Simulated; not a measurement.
## Single-point calculation of B₂H₃F₂

The run: single-point calculation of B₂H₃F₂, multiplicity 2. Method and program: MP2/def2-TZVP, UHF.

The geometry was optimised with B3LYP/def2-SVP.

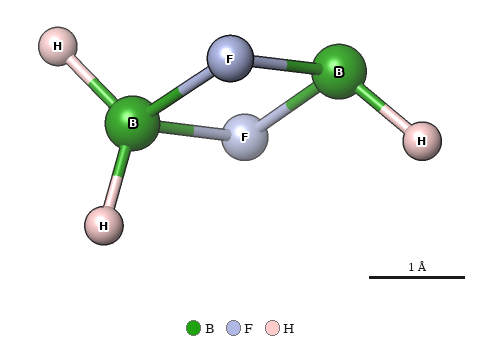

*The input geometry (ball-and-stick view, seen at a tilt).*

Bond lengths as drawn: B–F 1.54 to 1.56 Å and B–H 1.20 Å.

### Results in brief

| quantity | value |
| --- | --- |
| outcome | converged |
| total energy | −250.784805 hartree |
| SCF energy | −250.091575 hartree |
| MP2 energy | −250.784805 hartree |
| correlation energy | −0.693230 hartree |
| basis functions | 142 |
| ⟨S²⟩ | 0.752 |
| SCF solution under orbital rotations | stable |
| hardware | 1 thread of Arm Neoverse V1, 24 GiB of memory available, shared host |
| wall time | 3.6 s |
| peak memory | 0.24 GiB |

### Input file
```yaml
crystal:
  periodic: [false, false, false]
  atoms:
    - {symbol: B, position_ang: [-0.497948, 0.975438, -0.306711]}
    - {symbol: F, position_ang: [0.626262, 0.533465, 0.683253]}
    - {symbol: B, position_ang: [0.474739, -0.948539, 0.307286]}
    - {symbol: F, position_ang: [-0.647842, -0.538692, -0.658537]}
    - {symbol: H, position_ang: [-0.020783, 1.567043, -1.232490]}
    - {symbol: H, position_ang: [-1.457519, 1.345479, 0.308813]}
    - {symbol: H, position_ang: [0.082791, -1.625094, 1.219987]}
basis:
  gaussian:
    orbitals: def2-TZVP
magnetization:
  spin_polarized: true
  initial_magnetization: 1
correlation:
  method: mp2
  frozen_orbitals: {B: 1, F: 1, H: 0}
```

Command:
```bash
dft run input.yaml --threads 1 --pin off --max-ram 3480MiB --events-out events.jsonl --progress --plain --runs-dir runs
```

### Output
```
Functional definition: HF
  name "HF"
  exchange = exact_x
  correlation = 0
957 factors; integrals over basis functions are off by at most 1.1e-3 eV
mean field evaluation 1: about -6802.9213 eV, gradient 2.0e1 eV
mean field evaluation 2: about -6802.9267 eV, gradient 2.0e1 eV
mean field evaluation 4: about -6805.2291 eV, gradient 3.0e0 eV
mean field evaluation 8: about -6805.3380 eV, gradient 1.5e-1 eV
mean field -6805.33844864 eV, -250.0915751635 hartree, gradient 1.8e-6 eV, S^2 0.752046; 0 other end points of the search recorded, 0 dependent functions left out
4 core orbitals not correlated: weight in the atoms' cores, before any rotation towards them, 1.000 or more for the frozen orbitals, at most 0.000 for the correlated occupied ones
reference -6805.33844864 eV, -250.0915751635 hartree; 12, 11 occupied and 126, 127 virtual orbitals, 957 factors
second order -18.86374294 eV of doubles, -0.00000000 eV of singles
Total energy: -6824.20219158 eV, -250.7848049301 hartree
```
